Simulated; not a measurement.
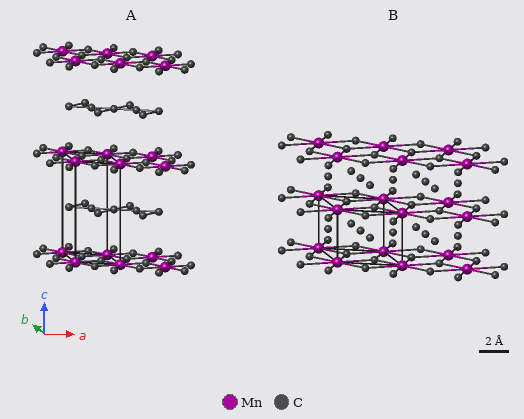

Two geometries of solid MnC5 (a generated structure, set up in P6/mmm) (coarse preliminary run), drawn at one scale. One is the start of a relaxation, the other its converged end. The picture is a ball-and-stick view of the cell of the calculation, repeated 2 × 1 × 2 with one cell outlined, seen slightly off an axis.

Level of theory: DFT PBE, scalar-relativistic, plane waves, PAW. Settings: plane-wave cutoff 420 eV; k-point mesh 6 × 6 × 4; occupations gaussian; smearing width 0.1 eV; collinear spin; cell and atoms relaxed; force threshold 0.04 eV/Å; at most 70 steps.

**Which of the two is the end point?**

Structure A is the relaxed one. The energy falls by 1483 meV per atom in 30 accepted moves (35 points after the start). All forces vanish by symmetry, so only the cell relaxes. Pressure: −25.82 GPa at the start and 0.17 GPa at the end. The SCF was repeated 5 times at an unchanged geometry on a basis and grid sized afresh for the cell, which shifted the energy by 96.0 meV per atom at most. The atoms keep their places relative to the cell (all moves are under 0.005 Å). The drawn cell changes as follows: a = b 4.737 → 3.279 Å (−30.8 %), c 3.821 → 7.317 Å (+91.5 %); the volume changes by −8.3 %. Some distances before and after: C–Mn 2.735 → 1.893 Å, C–C 2.735 → 1.893 Å, C–C 2.368 → 1.639 Å. New near contacts form: C–C (2.37 → 1.64 Å). The space group stays P6/mmm (No. 191). The run may lie on a higher electronic state than the lowest, so the end point isn't shown to be the ground-state structure. Cost: 5.9 min on 1 thread of Intel(R) Xeon(R) Processor @ 2.70GHz, with other jobs on the host, peak memory 0.48 GiB.

Limits of the set-up: the k-point mesh may be coarse for a cell with partly filled bands.
